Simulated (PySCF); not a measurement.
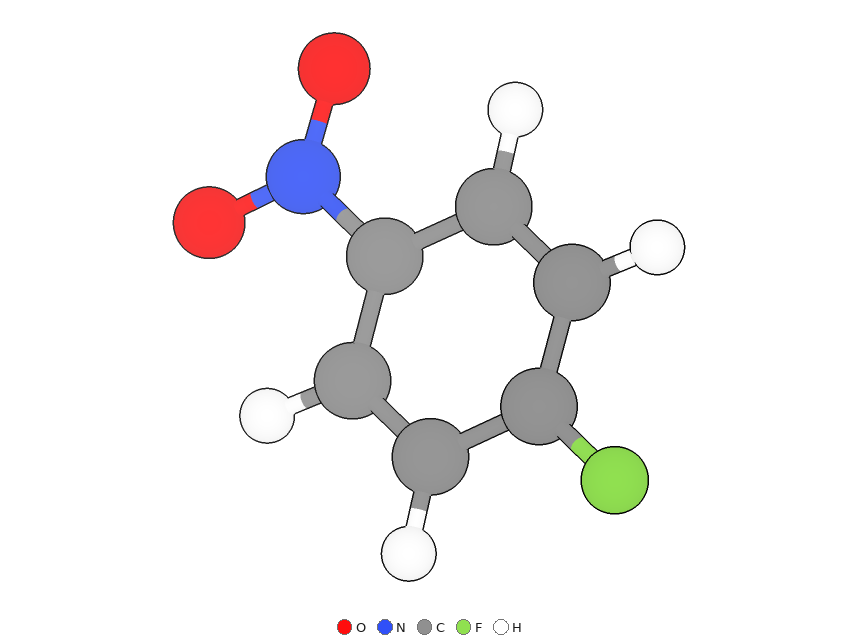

A ball-and-stick model of a molecule.

The geometry was computed by an optimisation with GFN2-xTB. No frequency run is at hand to confirm it as a minimum.

Identify the structure.

The molecule is C6H4FNO2. SMILES: `O=[N+]([O-])c1ccc(F)cc1`. Independent rings (smallest set): 1 of 6 members, 1 of them aromatic. Among its groups: C–F bond. The point group is C2v. All atoms lie on one plane. Coordination: 1 N trigonal planar; 6 C trigonal planar.

More results for the same structure follow; atom numbers are the same in all pictures, views and colours differ.

### Geometry

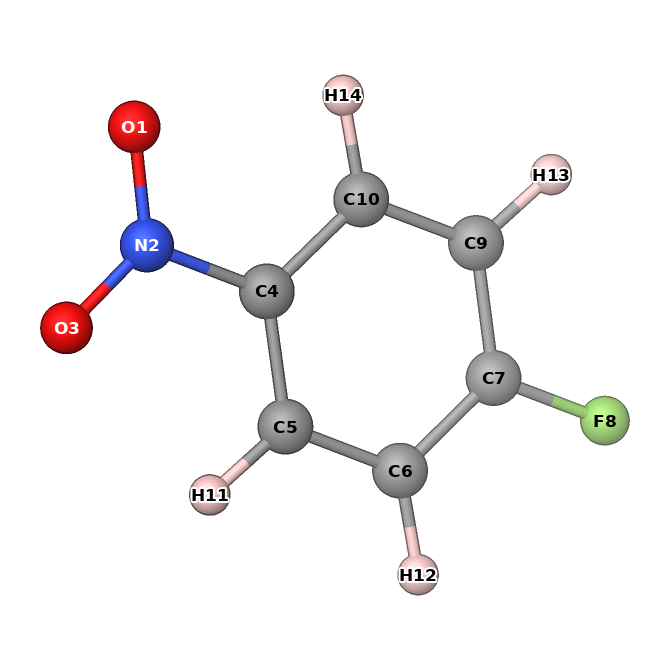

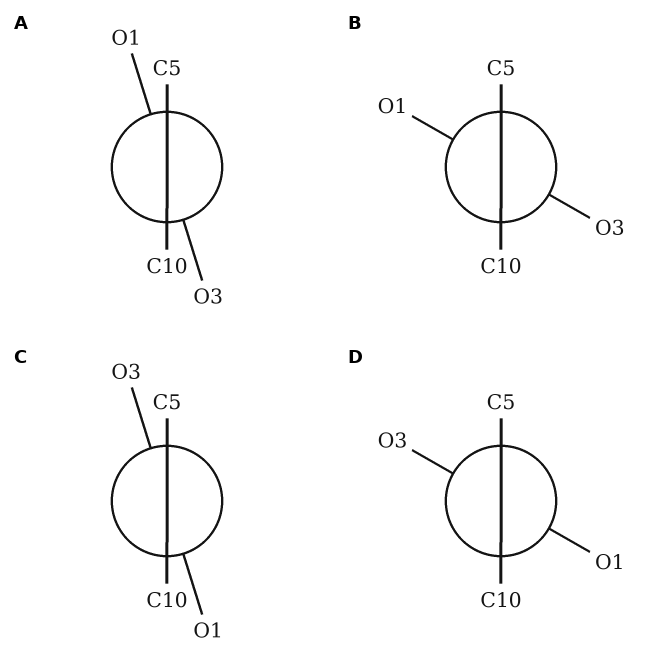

Atoms fade into the background with distance from the viewer. Bonds that would overlap in a projection are set slightly apart. No frequency run is at hand to confirm it as a minimum.

> Which Newman projection shows the view along C4–N2, with C4 in front?

C. The torsion angle C5–C4–N2–O1 is 180°, antiperiplanar (anti).

### Dipole moment

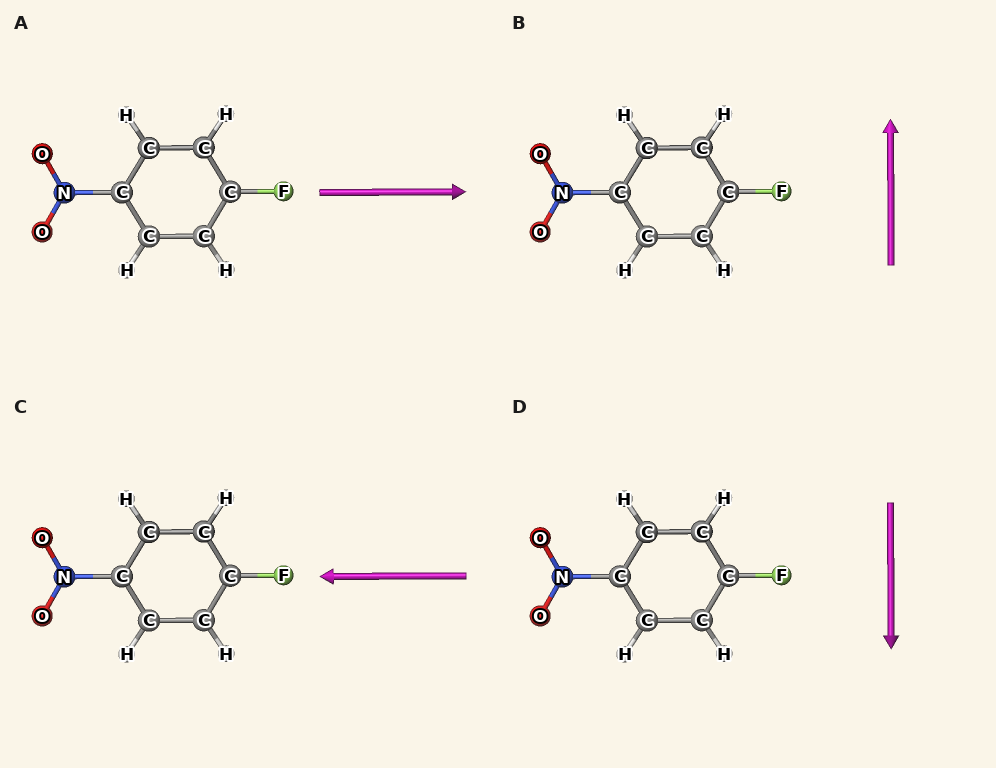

The same molecule four times, each with an arrow. No frequency run is at hand to confirm it as a minimum. Level of theory: B3LYP/pcJ-1, gas phase (PySCF 2.14.0).

> Which arrow points along the dipole moment, from the negative to the positive end?

A. The dipole moment is 3.19 D.

### Spin–spin coupling

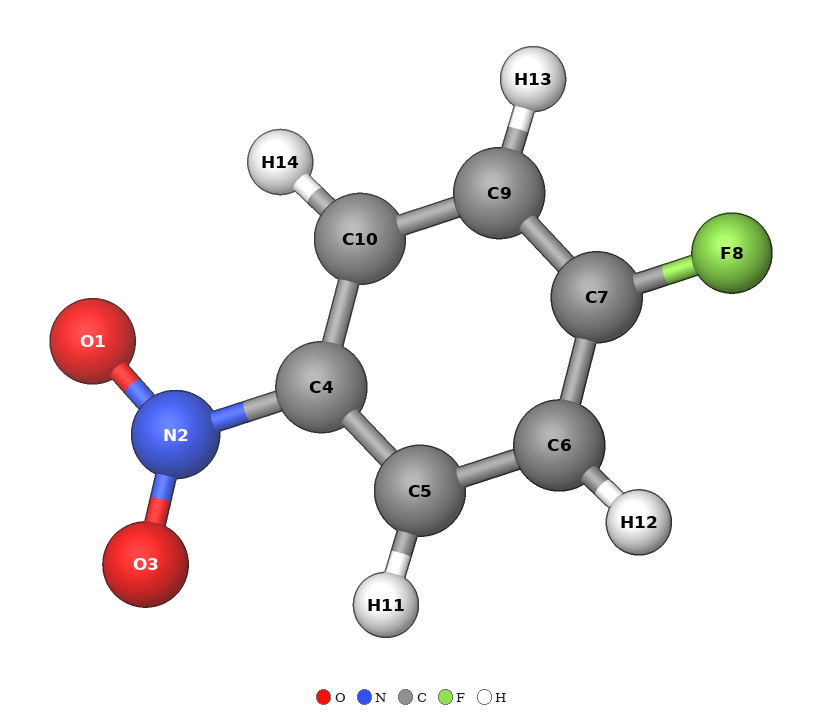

No frequency run is at hand to confirm it as a minimum. Method: B3LYP/pcJ-1 indirect spin-spin coupling, non-relativistic, gas phase (PySCF 2.14.0). Isotopes: 13C, 19F, 1H, 15N, 17O.

Give the spin–spin coupling constants of these pairs, with the number of bonds between them: C7/F8, C6/F8, F8/C9, C5/F8, F8/C10, F8/H12, F8/H13.

```csv
pair,bonds apart,J (Hz)
"C7, F8",1,−327.5
"C6, F8",2,19.8
"F8, C9",2,19.9
"C5, F8",3,7.8
"F8, C10",3,7.9
"F8, H12",3,8.0
"F8, H13",3,8.0
```

Density functionals are unreliable for couplings to fluorine, so those rows may be far off.

### Quadrupole coupling

No frequency run is at hand to confirm it as a minimum. Electric field gradients from the ground-state density, B3LYP/pcJ-1 (PySCF 2.14.0), non-relativistic apart from any core potentials.

Give the largest field-gradient component, the quadrupole coupling constant and the asymmetry for 17O at O1 (Q = −25.6 mb), 14N at N2 (Q = 20.44 mb), 2H at H11 (Q = 2.86 mb), 2H at H12 (Q = 2.86 mb).

| atom | V_zz (a.u.) | e²qQ/h (MHz) | η |
| --- | --- | --- | --- |
| O1 | −2.325 | 13.98 | 0.57 |
| N2 | −0.242 | −1.16 | 0.38 |
| H11 | 0.308 | 0.207 | 0.05 |
| H12 | 0.317 | 0.213 | 0.08 |

The B3LYP/pcJ-1 indirect spin-spin coupling run behind this (14 atoms in its input) took 68 s on one thread (processor not recorded).
